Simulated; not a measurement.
## BaRuO3: single-point calculation

The run: single-point calculation of BaRuO3 (Pm-3m, 5 atoms in the cell). Method and program: DFT r2SCAN, scalar-relativistic, plane waves, PAW, spin-polarised.

The structure was made by swapping elements on the sites of another compound; it need not be a known phase. It belongs to a series of runs on one base structure; here: cubic perovskite type (Pm-3m, No. 221). Figures and captions count atoms from 1; the log counts them from 0 in places.

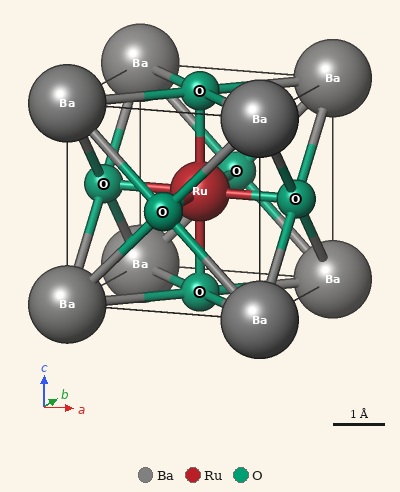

**Figure 1.** The structure (ball-and-stick view of the cell of the calculation, seen slightly off an axis). An atom can appear more than once, as a periodic image.

Summary:

- outcome: converged
- space group (tolerance 0.01 Å): Pm-3m (221)
- electrons treated: 44
- free energy: −13563.0645 eV
- Fermi energy: 12.037 eV
- gap on the k-point mesh: none (metallic)
- net moment of the cell: 2.34 μB
- integrated absolute moment: 2.42 μB
- pressure: −6.95 GPa
- largest force (length of the vector): under 0.001 eV/Å
- hardware: 1 thread of Arm Neoverse V2, 24 GiB of memory available, shared host
- wall time: 13 s
- peak memory: 0.46 GiB

The electronic state found may not be the lowest one. The program warns: the state was not tested for a lower one. The cell is under a tension of 7.0 GPa at this level, so it is not at its equilibrium volume.

The input:
```yaml
crystal:
  lattice:
    - [4.0804650878, 0.0, 0.0]
    - [0.0, 4.0804650878, 0.0]
    - [0.0, 0.0, 4.0804650878]
  atoms:
    - { symbol: Ba, position: [0.0, 0.0, 0.0] }
    - { symbol: Ru, position: [0.5, 0.5, 0.5], spin: 1.0 }
    - { symbol: O, position: [0.0, 0.5, 0.5] }
    - { symbol: O, position: [0.5, 0.0, 0.5] }
    - { symbol: O, position: [0.5, 0.5, 0.0] }
basis:
  ecutwfc: 500
kpoints:
  mp_grid: { grid: [4, 4, 4] }
hamiltonian:
  xc: r2scan
scf:
  occupations: { method: gaussian, width: 0.1 }
  lower_state_search: "off"
output:
  forces: true
  stress: true
  eigenvalues: true
  populations: true
magnetization:
  spin_polarized: true
```

Launched with:
```bash
dft run input.yaml --threads 1 --pin off --max-ram 2560MiB --backend cpu --events-out ev --progress --plain --runs-dir out
```

Output:
```
Engine: dft, aarch64-unknown-linux-gnu
Pseudopotentials: kind: paw
Pseudopotential: Ba, paw, valence charge 10, recommended cutoff 500 eV (meta_gga), Ba.paw
Pseudopotential: Ru, paw, valence charge 16, recommended cutoff 500 eV (meta_gga), Ru.paw
Pseudopotential: O, paw, valence charge 6, recommended cutoff 500 eV (meta_gga), O.paw
Functional definition: r2SCAN
  parameter k0 = 0.174
  parameter k1 = 0.065
  parameter a1 = 4.9479
  exchange = r2scan_x(k0 = k0, k1 = k1, a1 = a1)
  correlation = r2scan_c
Crystal: 5 atoms, lattice volume = 67.941 Å³
Basis set: ecut = 500 eV, 1743 PW (Γ), exchange–correlation on 120×120×120 points (64 copies of the dense FFT grid, shifted against one another)
Bands: 28, of which v1, the nominal top of the filled ones, is band 22 counted from 1 (21 counted from 0)
Symmetry: 48 space group operations
Space group: Pm-3m (ITA 221), of the structure as read, at distance tolerance 4.1e-5 Å
Magnetic group: BNS 221.92 (UNI 1594), of the structure as read, at distance tolerance 4.1e-5 Å
k-points: 10 of 64
Non-local potential: Ba, projectors of the file, l = 0: 3, l = 1: 2, l = 2: 2, l = 3: 2
Non-local potential: Ru, projectors of the file, l = 0: 3, l = 1: 2, l = 2: 2, l = 3: 1
Non-local potential: O, projectors of the file, l = 0: 2, l = 1: 2, l = 2: 1
PAW form: soft (Blöchl's): semilocal exchange-correlation on the pseudo side does not see the compensation charge
PAW frozen core: Ba, regenerated for the run's functional (the file was generated under x = pbe(κ = 0.804, μ = 0.2195149727645171), c = pbe(β = 0.06672455060314922))
PAW frozen core: Ru, regenerated for the run's functional (the file was generated under x = pbe(κ = 0.804, μ = 0.2195149727645171), c = pbe(β = 0.06672455060314922))
PAW frozen core: O, regenerated for the run's functional (the file was generated under x = pbe(κ = 0.804, μ = 0.2195149727645171), c = pbe(β = 0.06672455060314922))
PAW one-centre angular grid: Ba, 302 points (default); XC on 160 Gauss nodes
PAW one-centre angular grid: Ru, 590 points (default); XC on 160 Gauss nodes
PAW one-centre angular grid: O, 302 points (default); XC on 160 Gauss nodes
Initial density: superposition of atomic densities (chi_scale 0.1, normalization cell, long waves kept (reshape's long-wave potential 0.00 eV rms))
Starting moments: Σ|m| = 1 μB on 1 of 5 sites
Initial wavefunctions: pseudopotential atomic-orbital guess
Functional: x = r2scan, c = r2scan; τ floored in thin density (d = 2e-4 eV/Å³)
SCF iter   1: F=-13554.987626 eV  HF=-13565.495570 eV  |F-HF|=1.05e1  |Δ(HF+E_count)|=         —  Δρ=6.26e-2 (↑6.26e-2 ↓4.83e-2)  dr2=1.28e1  dr2_τ=1.99e-1  dr2_m=8.85e-2  M=1.074 μB ∫|m|=1.098 μB  β_m=0.30  ethr=3.10e-3  ⟨swp⟩=8.3  Hψ=2933  notcnv=0
preconditioner: auto → Kerker (q_TF=auto, 2.538 Å⁻¹)  [metal: Δε(μ)=0.100 eV  Ē_g=12.420 eV  σ=0.100 eV  W_gap=0.49  n_scr=18 (ndim 8)  ℏωp=26.3 eV  f_vac=0.000  D(μ)=3.96/eV (n_scr^D=32)]
spin=Collinear: Kerker preconditioning applied to the charge; magnetization (m = ρ↑ − ρ↓) channel mixes plain (no charge-response kernel on spin).
SCF iter   2: F=-13560.007578 eV  HF=-13563.997154 eV  |F-HF|=3.99e0  |Δ(HF+E_count)|=    1.50e0  Δρ=3.91e-2 (↑3.91e-2 ↓3.43e-2)  dr2=5.08e0  dr2_τ=2.96e-2  dr2_m=6.91e-2  M=1.317 μB ∫|m|=1.333 μB  β_m=1.00  ethr=3.10e-3  ⟨swp⟩=2.6  Hψ=1315  notcnv=0  defer=22  κ⁻¹=1.0e0(r=1)
SCF iter   3: F=-13562.650605 eV  HF=-13563.131123 eV  |F-HF|=4.81e-1  |Δ(HF+E_count)|=   8.66e-1  Δρ=2.20e-2 (↑2.20e-2 ↓2.10e-2)  dr2=8.62e-1  dr2_τ=5.43e-2  dr2_m=1.14e-1  M=1.938 μB ∫|m|=1.950 μB  β_m=1.00  ethr=3.10e-3  ⟨swp⟩=2.9  Hψ=1460  notcnv=0  defer=24  κ⁻¹=4.5e-3(r=2)
SCF iter   4: F=-13562.702366 eV  HF=-13563.084545 eV  |F-HF|=3.82e-1  |Δ(HF+E_count)|=   4.66e-2  Δρ=1.60e-2 (↑1.32e-2 ↓1.60e-2)  dr2=5.85e-1  dr2_τ=1.55e-2  dr2_m=3.16e-2  M=2.168 μB ∫|m|=2.196 μB  β_m=1.00  ethr=1.96e-3  ⟨swp⟩=3.2  Hψ=1185  notcnv=0  defer=25  κ⁻¹=1.2e-3(r=3)
SCF iter   5: F=-13563.006983 eV  HF=-13563.020461 eV  |F-HF|=1.35e-2  |Δ(HF+E_count)|=   6.41e-2  Δρ=8.62e-3 (↑8.62e-3 ↓6.68e-3)  dr2=1.51e-1  dr2_τ=7.98e-3  dr2_m=5.99e-3  M=2.265 μB ∫|m|=2.306 μB  β_m=1.00  ethr=1.33e-3  ⟨swp⟩=2.0  Hψ=968  notcnv=0  defer=25  κ⁻¹=1.1e-3(r=4)
SCF iter   6: F=-13563.028222 eV  HF=-13563.014521 eV  |F-HF|=1.37e-2  |Δ(HF+E_count)|=   5.94e-3  Δρ=4.77e-3 (↑4.24e-3 ↓4.77e-3)  dr2=5.15e-2  dr2_τ=6.97e-4  dr2_m=9.23e-4  M=2.283 μB ∫|m|=2.334 μB  β_m=1.20  ethr=3.44e-4  ⟨swp⟩=2.8  Hψ=1309  notcnv=0  defer=30
Mixer restart at iter 6: flushing history
spin-set hold released at iteration 6 (site moments contracting): the magnetisation degrees of freedom join the quasi-Newton model from the next iteration; the mixer history was flushed
SCF iter   7: F=-13563.057130 eV  HF=-13563.031425 eV  |F-HF|=2.57e-2  |Δ(HF+E_count)|=   1.69e-2  Δρ=2.97e-3 (↑2.97e-3 ↓2.65e-3)  dr2=1.19e-2  dr2_τ=5.20e-4  dr2_m=4.35e-4  M=2.305 μB ∫|m|=2.362 μB  β_m=1.20  ethr=1.17e-4  ⟨swp⟩=1.8  Hψ=779  notcnv=0  defer=30  κ⁻¹=1.0e0(r=1)
SCF iter   8: F=-13563.063370 eV  HF=-13563.049897 eV  |F-HF|=1.35e-2  |Δ(HF+E_count)|=   1.85e-2  Δρ=1.88e-3 (↑1.77e-3 ↓1.88e-3)  dr2=3.40e-3  dr2_τ=1.51e-4  dr2_m=6.58e-5  M=2.330 μB ∫|m|=2.392 μB  β_m=1.20  ethr=2.71e-5  ⟨swp⟩=2.2  Hψ=863  notcnv=0  defer=30  κ⁻¹=5.1e-2(r=2)
SCF iter   9: F=-13563.064178 eV  HF=-13563.059756 eV  |F-HF|=4.42e-3  |Δ(HF+E_count)|=   9.86e-3  Δρ=1.02e-3 (↑1.02e-3 ↓9.94e-4)  dr2=1.32e-3  dr2_τ=3.47e-5  dr2_m=4.91e-6  M=2.339 μB ∫|m|=2.403 μB  β_m=1.20  ethr=7.72e-6  ⟨swp⟩=2.0  Hψ=778  notcnv=0  defer=30  κ⁻¹=1.3e-2(r=3)
SCF iter  10: F=-13563.064452 eV  HF=-13563.064481 eV  |F-HF|=2.88e-5  |Δ(HF+E_count)|=   4.72e-3  Δρ=2.87e-4 (↑2.87e-4 ↓2.46e-4)  dr2=2.38e-4  dr2_τ=2.81e-6  dr2_m=6.56e-6  M=2.342 μB ∫|m|=2.412 μB  β_m=1.20  ethr=3.00e-6  ⟨swp⟩=2.0  Hψ=1051  notcnv=0  defer=30  κ⁻¹=1.5e-3(r=4)
SCF iter  11: F=-13563.064490 eV  HF=-13563.064398 eV  |F-HF|=9.16e-5  |Δ(HF+E_count)|=   8.24e-5  Δρ=1.82e-4 (↑1.82e-4 ↓1.80e-4)  dr2=8.74e-5  dr2_τ=1.49e-6  dr2_m=5.06e-6  M=2.342 μB ∫|m|=2.412 μB  β_m=1.20  ethr=5.40e-7  ⟨swp⟩=2.7  Hψ=1027  notcnv=0  defer=30  κ⁻¹=6.1e-4(r=5)
SCF iter  12: F=-13563.064513 eV  HF=-13563.064479 eV  |F-HF|=3.37e-5  |Δ(HF+E_count)|=   8.07e-5  Δρ=1.06e-4 (↑1.03e-4 ↓1.06e-4)  dr2=3.01e-5  dr2_τ=3.41e-7  dr2_m=2.25e-7  M=2.342 μB ∫|m|=2.412 μB  β_m=1.20  ethr=1.99e-7  ⟨swp⟩=2.1  Hψ=842  notcnv=0  defer=30  κ⁻¹=5.6e-4(r=6)
SCF iter  13: F=-13563.064523 eV  HF=-13563.064523 eV  |F-HF|=5.57e-8  |Δ(HF+E_count)|=   4.43e-5  Δρ=6.13e-5 (↑6.13e-5 ↓5.01e-5)  dr2=5.13e-6  dr2_τ=1.20e-7  dr2_m=9.53e-8  M=2.342 μB ∫|m|=2.412 μB  β_m=1.20  ethr=6.84e-8  ⟨swp⟩=2.5  Hψ=1024  notcnv=0  defer=30  κ⁻¹=4.5e-5(r=7)
SCF iter  14: F=-13563.064524 eV  HF=-13563.064524 eV  |F-HF|=3.28e-7  |Δ(HF+E_count)|=   6.11e-7  Δρ=3.16e-5 (↑2.24e-5 ↓3.16e-5)  dr2=6.43e-7  dr2_τ=4.38e-8  dr2_m=2.24e-7  M=2.342 μB ∫|m|=2.411 μB  β_m=1.20  ethr=1.17e-8  ⟨swp⟩=2.1  Hψ=925  notcnv=0  defer=30  κ⁻¹=1.6e-5(r=8)
SCF iter  15: F=-13563.064524 eV  HF=-13563.064524 eV  |F-HF|=6.03e-7  |Δ(HF+E_count)|=   7.95e-8  Δρ=1.46e-5 (↑1.42e-5 ↓1.46e-5)  dr2=2.56e-7  dr2_τ=1.34e-8  dr2_m=1.62e-9  M=2.342 μB ∫|m|=2.411 μB  β_m=1.20  ethr=1.46e-9  ⟨swp⟩=2.0  Hψ=888  notcnv=0  defer=30  κ⁻¹=1.6e-5(r=8)
SCF iter  16: F=-13563.064525 eV  HF=-13563.064524 eV  |F-HF|=2.62e-7  |Δ(HF+E_count)|=   4.09e-7  Δρ=1.01e-5 (↑9.50e-6 ↓1.01e-5)  dr2=1.21e-7  dr2_τ=5.58e-9  dr2_m=3.27e-9  M=2.342 μB ∫|m|=2.411 μB  β_m=1.20  ethr=5.82e-10  ⟨swp⟩=2.2  Hψ=773  notcnv=0  defer=30  κ⁻¹=1.1e-5(r=8)
SCF iter  17: F=-13563.064525 eV  HF=-13563.064525 eV  |F-HF|=7.69e-9  |Δ(HF+E_count)|=   3.13e-7  Δρ=2.26e-6 (↑2.26e-6 ↓1.99e-6)  dr2=5.85e-9  dr2_τ=4.47e-10  dr2_m=1.17e-9  M=2.342 μB ∫|m|=2.411 μB  ethr=2.27e-10  ⟨swp⟩=10.0  Hψ=2868  notcnv=0
SCF 1 converged in 17 iterations: F = -13563.064525 eV  dr2 = 5.85e-9
  greatest PAW one-centre occupation: 0.999 electrons in one spin orbital (limit 2), on the Ru atom at site 1 (counted from 0), in its partial waves of l = 0
```

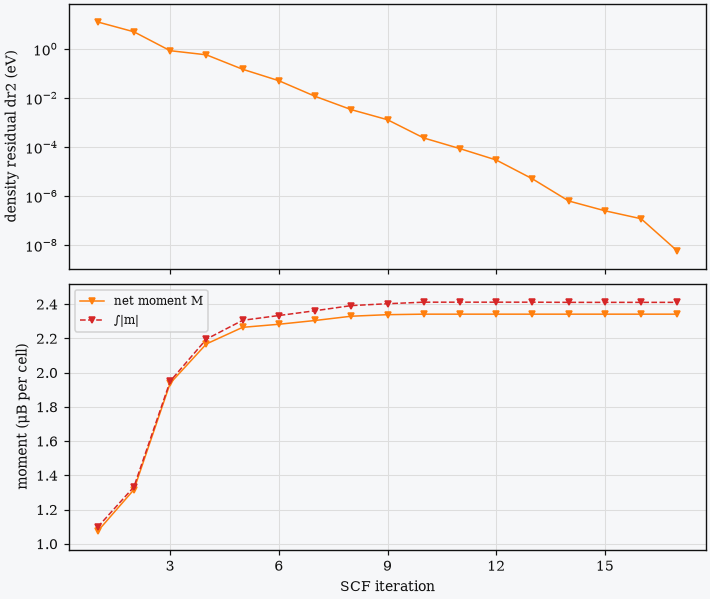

**Figure 2.** Convergence of the self-consistent field: density residual dr2 and magnetic moment against the SCF iteration. The residual falls at every step. The net moment goes from 1.1 to 2.3 μB per cell.

```
this state was not tested for a lower state beside it, because the mixer in use, unlike msr1, does not test its closes by its own steps (another_mixer; see scf.mixing.algorithm and scf.lower_state_search)
SCF converged after 17 iterations
Magnetization: 2.3418 μB (23.1709 up, 20.8291 down)
Absolute magnetization: 2.4157 μB (∫|ρ↑−ρ↓|, with the PAW one-centre terms)
Spin contamination: 0.0111 ħ² per cell (⟨S²⟩ above its minimum at these occupations)
Per-site moments (μB) at R_I (Å): [(0.005337854628328398, 1.1901963702660658), (1.3736983566828194, 0.8415959243587501), (0.18822237338013603, 0.8415959243587501), (0.18822237338013603, 0.8415959243587501), (0.1882223733801361, 0.8415959243587501)]
Free energy (F): -13563.064525 eV
Harris-Foulkes:  -13563.064525 eV  (|F-HF|=7.69e-9)
Internal energy: -13563.054561 eV  (E = F + TS)
E sigma→0 (E₀):  -13563.059543 eV
Entropy (-TS):   -0.009964 eV (-1.993 meV/atom)
Fermi energy:    12.036549 eV
--- Per-component energies (eV) ---
  E_band       = -217.842356
  E_kinetic    = 1203.576814
  E_local      = -3239.257659  (includes V_loc(G=0)·N_el)
  E_nonlocal   = 542.548984
  E_hartree    = 1165.201664
  E_xc         = -560.045646
  E_vxc        = -727.721182  (∫ρ·V_xc dr)
  E_paw        = -9209.493321  (= ΣΔE_a)
  E_vpaw       = -372.688108  (= ΣTr[D̂ρ^β])
  E_aug_tail   = 0.002897  (compensation charges beyond the density's cutoff)
  E_vtau       = 45.292551  (kinetic-family band-sum trace: ∫τ·v_τ [+ j·A + Jᵃ·Aᵃ] dr)
  E_ewald      = -3465.251930
  E_core_change = -0.336362  (= ΣΔE_core)
  E_smearing   = -0.009964  (= −TS)
  E_closure    = 0.000000  (closes the sum)
  Σ components = -13563.064525   (vs F -13563.064525, Δ=0.00e0)
--- Forces (eV/Å), atoms counted from 1 ---
  atom   1  Ba    -0.00000000     0.00000000    -0.00000000
  atom   2  Ru     0.00000000    -0.00000000     0.00000000
  atom   3  O      0.00000000    -0.00000000    -0.00000000
  atom   4  O      0.00000000    -0.00000000     0.00000000
  atom   5  O      0.00000000     0.00000000    -0.00000000
  max |Σ_I F_I| component: 1.33e-28 eV/Å
--- Stress (GPa, compression-positive) ---
       -6.952373       0.000000       0.000000
        0.000000      -6.952373       0.000000
        0.000000       0.000000      -6.952373
  P = ⅓ Tr σ = -6.9524 GPa (-69.524 kbar)
--- Band table (eV; the first three rows and the last of 20) ---
  k-point 0 ↑: bands = ["-65.0438", "-34.2571", "-34.2571", "-34.2571", "-15.0432", "-7.8055", "-7.2670", "-7.2670", "0.1900", "0.1900", "0.1900", "7.6334", "7.6334", "7.6334", "8.5637", "8.5637", "8.5637", "8.8968", "8.8968", "8.8968", "9.7324", "9.7324", "9.7324", "11.4128", "11.4128", "16.0206", "16.0206", "17.6927"]
  k-point 1 ↑: bands = ["-65.0438", "-34.2630", "-34.2568", "-34.2568", "-14.9944", "-7.8395", "-7.2557", "-7.1471", "0.2543", "0.2543", "0.3203", "6.0579", "7.3740", "7.3740", "7.6227", "7.6227", "8.5800", "8.5861", "8.6542", "9.3034", "9.3034", "10.5181", "10.5181", "11.4149", "13.4145", "16.8582", "17.0239", "19.0845"]
  k-point 2 ↑: bands = ["-65.0437", "-34.2688", "-34.2565", "-34.2565", "-14.9442", "-7.9450", "-7.2443", "-6.9314", "0.3210", "0.3210", "0.4517", "4.8322", "7.0306", "7.0306", "7.3330", "7.3330", "8.1581", "8.3015", "8.6088", "9.2172", "9.2172", "11.2698", "11.2698", "11.4169", "14.4271", "17.7890", "18.3583", "19.1193"]
  k-point 9 ↓: bands = ["-63.3960", "-32.4851", "-32.4851", "-32.4851", "-14.8169", "-6.5999", "-6.5999", "-6.5999", "-0.3959", "-0.3959", "-0.3959", "5.0902", "5.0902", "5.2203", "7.4428", "7.4428", "7.4428", "10.5395", "10.5395", "10.5395", "13.6127", "13.6127", "13.6127", "17.6038", "17.6038", "17.6038", "17.7909", "17.7909"]
--- Löwdin populations: 5 sites ---
  site symbol       q [e]    m [muB]
     0     Ba      8.2224     0.0141
     1     Ru     14.6953     1.5956
     2      O      6.9010     0.2345
     3      O      6.9010     0.2345
     4      O      6.9010     0.2345
  spilling = 0.008623 (of n_electrons = 44.000000)
```

File populations.tsv:
```
# site	symbol	l	j	q_up	q_dn
# orbitals = lowdin
# n_electrons = 44.000000
# spilling = 0.008623
0	Ba	0_5S	-	0.970883	0.970123
0	Ba	0_6S	-	0.166834	0.156081
0	Ba	1_5P	-	2.980560	2.977950
1	Ru	0_4S	-	0.983264	0.983105
1	Ru	0_5S	-	0.229319	0.229048
1	Ru	1_4P	-	2.995215	2.995351
1	Ru	2_4D	-	3.937623	2.342330
2	O	0_2S	-	0.913691	0.902077
2	O	1_2P	-	2.654023	2.431183
3	O	0_2S	-	0.913691	0.902077
3	O	1_2P	-	2.654023	2.431183
4	O	0_2S	-	0.913691	0.902077
4	O	1_2P	-	2.654023	2.431183
```

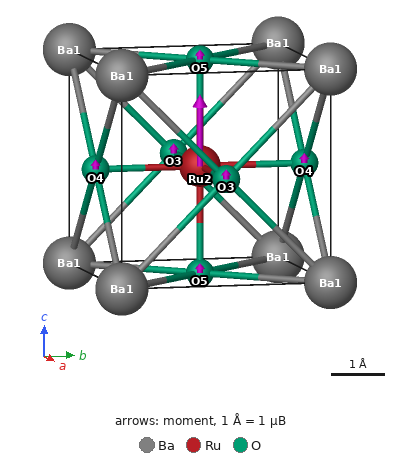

**Figure 3.** Magnetic moments of the sites as pink arrows (ball-and-stick view of the cell of the calculation, seen slightly off an axis; atoms are numbered from 1 in the order of the input); small moments hardly show. The run is collinear, so the axis drawn is arbitrary. Site moments: Ru2 (1.37 μB); all 3 O atoms (0.19 μB). They are counted near the atoms and needn't add up to the moment of the cell.
